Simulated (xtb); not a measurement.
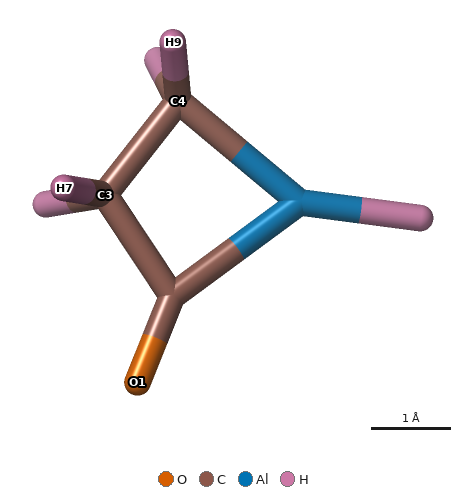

*The structure (stick view, seen on its broad side; atoms are numbered from 1 in the order of the input). Sticks mark near contacts.*

Bond lengths as drawn: Al–C 2.02 to 2.05 Å, Al–H 1.56 Å, C–C 1.54 to 1.56 Å, C–H 1.09 Å and C–O 1.20 Å.

**C$_{3}$H$_{5}$AlO: property calculation**

The run: property calculation of C$_{3}$H$_{5}$AlO, SMILES O=[C]1C[CH2][AlH]1. Method and program: GFN2-xTB (xtb 6.7.1 later snapshot).

The geometry comes from this level: GFN2-xTB.

## The input (start.xyz)
```
10

O      1.384980    -1.631640    -1.370720
C      0.713990    -0.747070    -0.917220
C      0.269230    -0.654270     0.574040
C     -0.593080     0.614650     0.745810
Al    -0.309330     1.003210    -1.215930
H     -0.273070    -1.566770     0.821080
H      1.169690    -0.631990     1.187920
H     -1.599300     0.369920     1.097720
H     -0.171470     1.288090     1.496690
H     -0.591650     1.955860    -2.419390
```

## File xcontrol
```
$scc
   temp=300
$end
```

Run as:
```bash
xtb start.xyz --etemp 300 -I xcontrol --fod -u 0 --gfn 2 -P 1 > start.out 2> xtb.err
```

## The program's output
```
* xtb version 6.7.1
   ID    Z sym.   atoms
    1    8 O      1
    2    6 C      2-4
    3   13 Al     5
    4    1 H      6-10

           -------------------------------------------------
          |                Calculation Setup                |
           -------------------------------------------------

          program call               : xtb start.xyz --etemp 300 -I xcontrol --fod -u 0 --gfn 2 -P 1
          coordinate file            : start.xyz
          omp threads                :                     1

molecular fragmentation (1/2 indicates fragments):
1111112112
# atoms in fragment 1/2:     8     2
 fragment masses (1/2) :       82.04        2.02
CMA distance (Bohr)    :   1.457
constraining FC (au)   :  0.0500

           -------------------------------------------------
          |                 G F N 2 - x T B                 |
           -------------------------------------------------

      * Hamiltonian:
        H0-scaling (s, p, d)           1.850000    2.230000    2.230000
        zeta-weighting                 0.500000
      * Dispersion:
        s8                             2.700000
        a1                             0.520000
        a2                             5.000000
        s9                             5.000000
      * Repulsion:
        kExp                           1.500000    1.000000
        rExp                           1.000000
      * Coulomb:
        alpha                          2.000000
        third order                    shell-resolved
        anisotropic                    true
        a3                             3.000000
        a5                             4.000000
        cn-shift                       1.200000
        cn-exp                         4.000000
        max-rad                        5.000000

          ...................................................
          :                      SETUP                      :
          :.................................................:
          :  # basis functions                  31          :
          :  # atomic orbitals                  30          :
          :  # shells                           16          :
          :  # electrons                        26          :
          :  max. iterations                   250          :
          :  Hamiltonian                  GFN2-xTB          :
          :  restarted?                      false          :
          :  GBSA solvation                  false          :
          :  PC potential                    false          :
          :  electronic temp.          300.0000000     K    :
          :  accuracy                    1.0000000          :
          :  -> integral cutoff          0.2500000E+02      :
          :  -> integral neglect         0.1000000E-07      :
          :  -> SCF convergence          0.1000000E-05 Eh   :
          :  -> wf. convergence          0.1000000E-03 e    :
          :  Broyden damping             0.4000000          :
          :  net charge                          0          :
          :  unpaired electrons                  0          :
          ...................................................

 iter      E             dE          RMSdq      gap      omega  full diag
   1    -14.1324635 -0.141325E+02  0.136E+01    2.06       0.0  T
   2    -14.1615899 -0.291264E-01  0.870E+00    2.11       1.0  T
   3    -14.0982537  0.633362E-01  0.445E+00    2.35       1.0  T
   4    -14.1735477 -0.752940E-01  0.111E+00    2.16       1.0  T
   5    -14.1791799 -0.563220E-02  0.563E-01    2.25       1.0  T
   6    -14.1793033 -0.123458E-03  0.196E-01    2.26       1.0  T
   7    -14.1794169 -0.113543E-03  0.106E-01    2.25       1.0  T
   8    -14.1794210 -0.414271E-05  0.410E-02    2.25       1.0  T
   9    -14.1794241 -0.306480E-05  0.126E-02    2.25       2.5  T
  10    -14.1794242 -0.144143E-06  0.938E-03    2.25       3.4  T
  11    -14.1794243 -0.135643E-07  0.493E-03    2.25       6.4  T
  12    -14.1794243 -0.276821E-07  0.101E-03    2.25      31.2  T
  13    -14.1794243 -0.915534E-11  0.512E-04    2.25      61.8  T
  14    -14.1794243 -0.596049E-09  0.110E-04    2.25     288.3  T

   *** convergence criteria satisfied after 14 iterations ***

         #    Occupation            Energy/Eh            Energy/eV
      -------------------------------------------------------------
         1        2.0000           -0.7094868             -19.3061
       ...           ...                  ...                  ...
         7        2.0000           -0.5221018             -14.2071
         8        2.0000           -0.4994251             -13.5900
         9        2.0000           -0.4715817             -12.8324
        10        2.0000           -0.4527473             -12.3199
        11        2.0000           -0.4459892             -12.1360
        12        2.0000           -0.3938582             -10.7174
        13        2.0000           -0.3588569              -9.7650 (HOMO)
        14                         -0.2760486              -7.5117 (LUMO)
        15                         -0.2415943              -6.5741
        16                         -0.2129034              -5.7934
        17                         -0.2059923              -5.6053
        18                         -0.1133529              -3.0845
       ...                                ...                  ...
        30                          1.1242857              30.5934
      -------------------------------------------------------------
                  HL-Gap            0.0828083 Eh            2.2533 eV
             Fermi-level           -0.3174527 Eh           -8.6383 eV

 SCC (total)                   0 d,  0 h,  0 min,  0.005 sec
 SCC setup                      ...        0 min,  0.000 sec (  1.292%)
 Dispersion                     ...        0 min,  0.000 sec (  0.974%)
 classical contributions        ...        0 min,  0.000 sec (  0.150%)
 integral evaluation            ...        0 min,  0.001 sec ( 12.525%)
 iterations                     ...        0 min,  0.003 sec ( 60.587%)
 molecular gradient             ...        0 min,  0.001 sec ( 22.943%)
 printout                       ...        0 min,  0.000 sec (  1.268%)

         :::::::::::::::::::::::::::::::::::::::::::::::::::::
         ::                     SUMMARY                     ::
         :::::::::::::::::::::::::::::::::::::::::::::::::::::
         :: total energy             -14.029106634614 Eh    ::
         :: gradient norm              0.000424164329 Eh/a0 ::
         :: HOMO-LUMO gap              2.253329579476 eV    ::
         ::.................................................::
         :: SCC energy               -14.179419924241 Eh    ::
         :: -> isotropic ES            0.038546632028 Eh    ::
         :: -> anisotropic ES          0.002977407416 Eh    ::
         :: -> anisotropic XC         -0.001296818206 Eh    ::
         :: -> dispersion             -0.005089737289 Eh    ::
         :: repulsion energy           0.150313289627 Eh    ::
         :: add. restraining           0.000000000000 Eh    ::
         :: total charge              -0.000000000000 e     ::
         :::::::::::::::::::::::::::::::::::::::::::::::::::::

           -------------------------------------------------
          |                Property Printout                |
           -------------------------------------------------

    * Orbital Energies and Occupations

         #    Occupation            Energy/Eh            Energy/eV
      -------------------------------------------------------------
         1        2.0000           -0.7094868             -19.3061
         2        2.0000           -0.6309207             -17.1682
         3        2.0000           -0.5887200             -16.0199
         4        2.0000           -0.5698886             -15.5075
         5        2.0000           -0.5361438             -14.5892
         6        2.0000           -0.5233225             -14.2403
         7        2.0000           -0.5221018             -14.2071
         8        2.0000           -0.4994251             -13.5900
         9        2.0000           -0.4715817             -12.8324
        10        2.0000           -0.4527473             -12.3199
        11        2.0000           -0.4459892             -12.1360
        12        2.0000           -0.3938582             -10.7174
        13        2.0000           -0.3588569              -9.7650 (HOMO)
        14                         -0.2760486              -7.5117 (LUMO)
        15                         -0.2415943              -6.5741
        16                         -0.2129034              -5.7934
        17                         -0.2059923              -5.6053
        18                         -0.1133529              -3.0845
        19                         -0.0975234              -2.6537
        20                         -0.0547559              -1.4900
        21                          0.0813789               2.2144
        22                          0.1101246               2.9966
        23                          0.1383086               3.7636
        24                          0.1754525               4.7743
       ...                                ...                  ...
        30                          1.1242857              30.5934
      -------------------------------------------------------------
                  HL-Gap            0.0828083 Eh            2.2533 eV
             Fermi-level           -0.3174527 Eh           -8.6383 eV

     #   Z          covCN         q      C6AA      α(0)
     1   8          0.856    -0.314    20.029     6.000
     2   6          2.656     0.122    25.310     8.231
     3   6          4.218    -0.086    22.046     6.669
     4   6          3.657    -0.175    24.253     7.069
     5  13          2.961     0.343    93.940    19.752
     6   1          0.925     0.068     2.102     2.267
     7   1          0.925     0.069     2.100     2.266
     8   1          0.924     0.057     2.240     2.340
     9   1          0.924     0.057     2.239     2.340
    10   1          0.878    -0.141     7.265     4.220

 Mol. C6AA /au·bohr⁶  :       1362.522845
 Mol. C8AA /au·bohr⁸  :      48413.156429
 Mol. α(0) /au        :         61.154283

NFOD :     0.0000

 Loewdin FODpop      n(s)   n(p)   n(d)
     1      0.0000   0.000  0.000  0.000
     2      0.0000   0.000  0.000  0.000
     3      0.0000   0.000  0.000  0.000
     4      0.0000   0.000  0.000  0.000
     5      0.0000   0.000  0.000  0.000
     6      0.0000   0.000  0.000  0.000
     7      0.0000   0.000  0.000  0.000
     8      0.0000   0.000  0.000  0.000
     9      0.0000   0.000  0.000  0.000
    10      0.0000   0.000  0.000  0.000

Wiberg/Mayer (AO) data.
largest (>0.10) Wiberg bond orders for each atom

 ---------------------------------------------------------------------------
     #   Z sym  total        # sym  WBO       # sym  WBO       # sym  WBO
 ---------------------------------------------------------------------------
     1   8      2.194 --     2      1.930     5      0.135
     2   6      3.758 --     1      1.930     3      0.911     5      0.797
     3   6      3.997 --     4      0.985     6      0.948     7      0.947
                             2      0.911     5      0.139
     4   6      3.930 --     3      0.985     5      0.980     9      0.928
                             8      0.928
     5  13      3.079 --     4      0.980    10      0.891     2      0.797
                             3      0.139     1      0.135
     6   1      0.995 --     3      0.948
     7   1      0.995 --     3      0.947
     8   1      0.997 --     4      0.928
     9   1      0.997 --     4      0.928
    10   1      0.980 --     5      0.891
 ---------------------------------------------------------------------------

Topologies differ in total number of bonds
Writing topology from bond orders to xtbtopo.mol

molecular dipole:
                 x           y           z       tot (Debye)
 q only:       -0.620       0.721       0.654
   full:       -0.634       0.631       0.923       3.266
molecular quadrupole (traceless):
                xx          xy          yy          xz          yz          zz
 q only:        1.071       3.812      -1.004       2.537      -2.282      -0.067
  q+dip:        0.584       4.594      -1.451       3.221      -3.702       0.867
   full:        3.577       6.829      -1.359       3.881      -1.509      -2.217

 cube_pthr     :   0.050
 cube_step     :   0.400
 cube_boundoffset     :   3.000
 non-zero P (%):   0.000   nmat:       0
 Grid Boundaries (x y z) :
   5.6172328880768179        6.6960397381001346        5.8283341934581667
  -6.0222389911054703       -6.0833527339756959       -7.5719844886454473
 Total # of points       32640
 writing fod.cub
 N    (numint) :  0.000
cpu  time for cube

           -------------------------------------------------
          | TOTAL ENERGY              -14.029106634614 Eh   |
          | GRADIENT NORM               0.000424164329 Eh/α |
          | HOMO-LUMO GAP               2.253329579476 eV   |
           -------------------------------------------------

------------------------------------------------------------------------
------------------------------------------------------------------------
 total:
 *  cpu-time:     0 d,  0 h,  0 min,  0.033 sec
 * ratio c/w:     1.000 speedup
 SCF:
 *  cpu-time:     0 d,  0 h,  0 min,  0.006 sec
 * ratio c/w:     1.000 speedup
```

## File fod
```
0.00000000
    0.00000000
    0.00000000
    0.00000000
    0.00000000
    0.00000000
    0.00000000
    0.00000000
    0.00000000
    0.00000000
```

## Standard error
```
normal termination of xtb
```

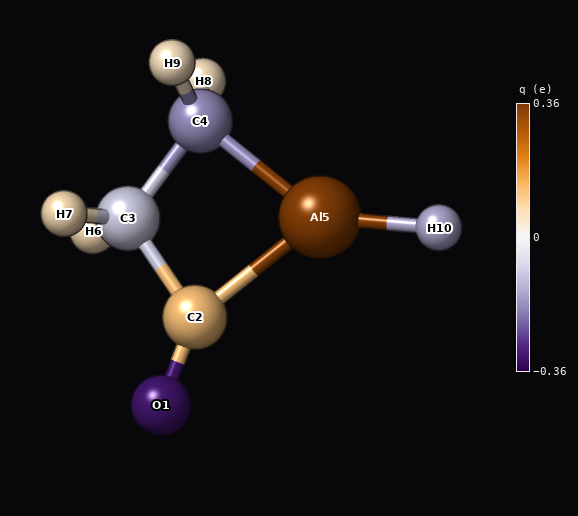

*Mulliken charges, as the colour of each atom (ball-and-stick view, seen at a tilt; atoms are numbered from 1 in the order of the input).*

By element: O −0.31, C −0.18 to +0.12, Al +0.34 and H −0.14 to +0.07 e.

## Summary

- outcome: converged
- electrons treated: 26
- total energy: −14.029107 hartree
- dispersion energy: −0.005090 hartree
- basis functions: 31
- HOMO: −9.77 eV
- LUMO: −7.51 eV
- dipole moment: 3.27 D
- hardware: 1 thread of Arm Neoverse V1, 24 GiB of memory available, shared host
- peak memory: 0.081 GiB
